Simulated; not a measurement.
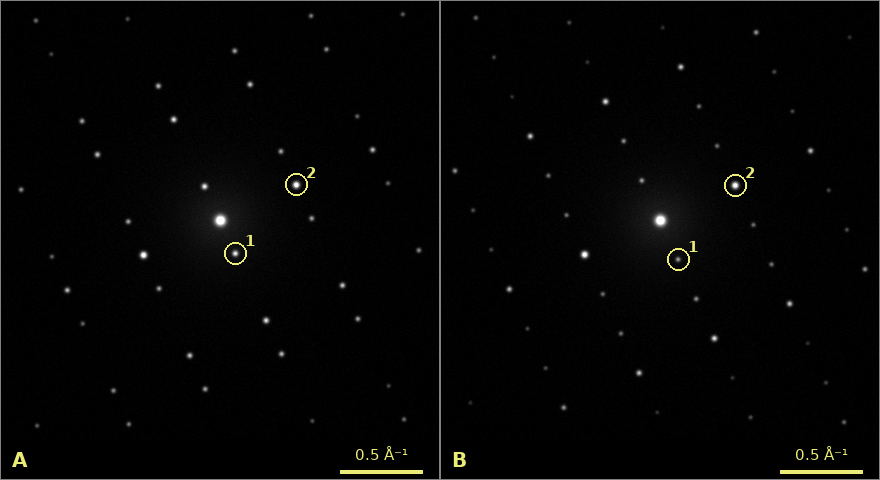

Kinematic electron diffraction patterns (300 kV, B = 0.5 Å², same scale) along [1-10] of the run's own cell, for the start and the end of one relaxation of CuAs3 with the program, DFT PBE, scalar-relativistic, plane waves, PAW. k mesh 6×6×10. The start is a generated model structure, and the relaxation ends in the nearest stationary point of its symmetry, not necessarily the ground state. Spot 1 is -1 -1 0 and spot 2 is 0 0 -2 in both.

Start structure:

```
Cu As
1.0
     7.50412    0.00000    0.00000
    -3.75206    6.49876    0.00000
     0.00000    0.00000    3.93324
Cu As
2 6
Direct
  0.33333 0.66667 0.25000
  0.66667 0.33333 0.75000
  0.78070 0.56139 0.25000
  0.21930 0.78070 0.75000
  0.43861 0.21930 0.25000
  0.21930 0.43861 0.75000
  0.78070 0.21930 0.25000
  0.56139 0.78070 0.75000
```

Which pattern belongs to the start structure, and which to the relaxed one?

Answer. B is the start: its cell gives d(1) = 3.752 Å, d(2) = 1.967 Å and an angle of 90.0°. A is the relaxed structure, with d(1) = 4.421 Å (+17.8 %), d(2) = 1.940 Å (-1.4 %) and 90.0°.

Name reflections whose intensity changes strongly on relaxation.

Answer. 2 2 0, 2 2 -2 fade out of sight; 4 4 0 goes from 0.37 to 17 % of the strongest spot; 4 4 -2 goes from 0.26 to 11 % of the strongest spot; 1 1 0 goes from 8.6 to 39 % of the strongest spot.

What did the relaxation do to the structure and the energy?

Answer. The volume changed by +36.9 % to 32.83 Å³ an atom; with the mean shift removed, the atoms moved by up to 0.28 Å relative to the cell; the space group stayed P6_3/mmc (No. 194); the free energy fell by 26 meV an atom. Relaxed cell: a = 8.841 Å, b = 8.841 Å, c = 3.880 Å, α = 90.00°, β = 90.00°, γ = 120.00°.

The PBE cell relaxation behind this (8 atoms in its input) took 21 min of wall time on one thread of Intel Xeon Platinum 8259CL (Skylake/Cascade Lake), with a peak memory of 0.95 GiB. Command: `dft run input.yaml --threads 1 --pin off --max-ram 2560MiB --backend cpu --events-out ev --progress --plain --runs-dir out`. The host was shared, so the time is rough. The program was a development build.
